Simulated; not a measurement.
# TiB₂/PtO₂/AlB₂, plane by plane

A film of PtO₂ between TiB₂ and AlB₂, with empty space beyond the electrodes. The atoms were relaxed with PBE with D3(BJ) dispersion.

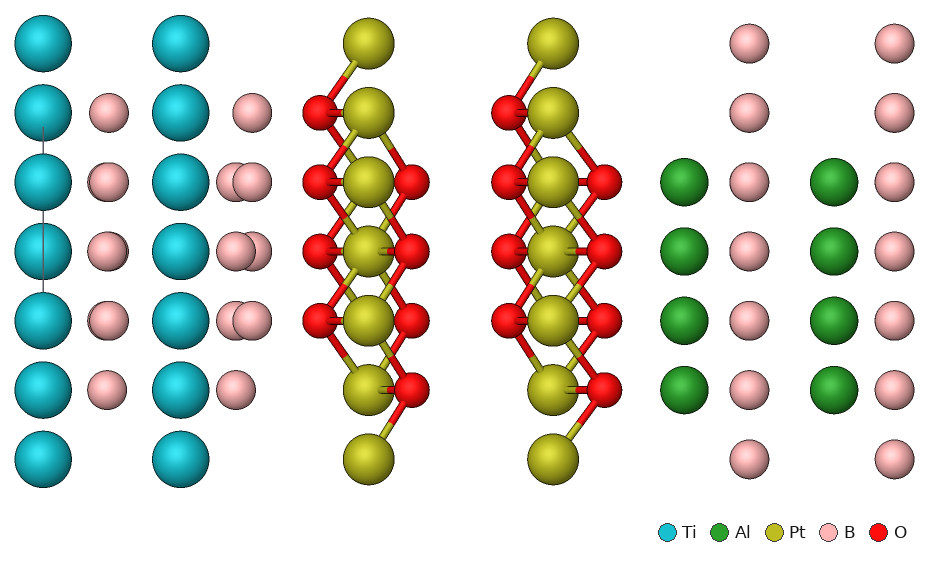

Left to right the picture shows four planes of TiB₂, six planes that each hold Pt or O, and four planes of AlB₂. From its first to its last plane the PtO₂ film measures 6.40 Å. Next to it the electrodes' nearest planes stand 1.71 Å away on the left and 1.80 Å on the right. To share one net in the plane, the materials are stretched (+) or compressed (−) along the interface: TiB₂ by +3.0 % and AlB₂ by +3.6 %.

| plane | atoms | distance to the next (Å) |
| --- | --- | --- |
| 1 | 1 Ti | 1.46 |
| 2 | 2 B | 1.64 |
| 3 | 1 Ti | 1.43 |
| 4 | 2 B | 1.71 |
| 5 | 1 O | 1.09 |
| 6 | 1 Pt | 0.97 |
| 7 | 1 O | 2.19 |
| 8 | 1 O | 0.99 |
| 9 | 1 Pt | 1.16 |
| 10 | 1 O | 1.80 |
| 11 | 1 Al | 1.46 |
| 12 | 2 B | 1.91 |
| 13 | 1 Al | 1.36 |
| 14 | 2 B |  |

Measured cost: 86 s on 4 threads of Arm Neoverse V1, shared host (relaxation of atoms, PBE+D3(BJ), TiAlB4PtO2, 18 atoms, k-mesh 8×8×1, cutoff 420 eV).
